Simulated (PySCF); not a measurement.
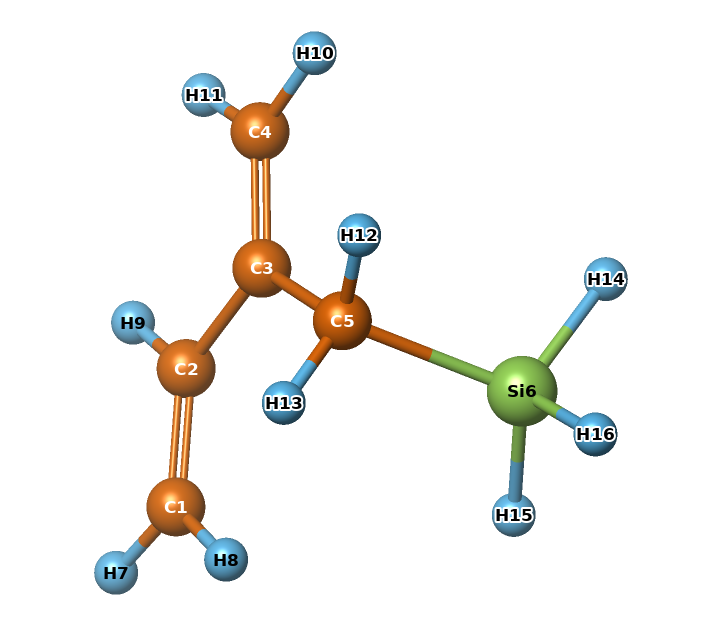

The atoms are numbered. Computed geometry: PBE0-D3(BJ)/def2-SVP optimisation. No frequency run is at hand to confirm it as a minimum.

Which atoms are bonded, and how long are the bonds?

```tsv
bond	length (Å)	order
C1–C2	1.340	double
C1–H7	1.092	single
C1–H8	1.093	single
C2–C3	1.467	single
C2–H9	1.096	single
C3–C4	1.346	double
C3–C5	1.502	single
C4–H10	1.093	single
C4–H11	1.093	single
C5–Si6	1.897	single
C5–H12	1.101	single
C5–H13	1.102	single
Si6–H14	1.494	single
Si6–H15	1.493	single
Si6–H16	1.496	single
```

The PBE0-D3(BJ)/def2-SVP geometry optimisation behind this (16 atoms in its input) took 39 s on one thread (processor not recorded).
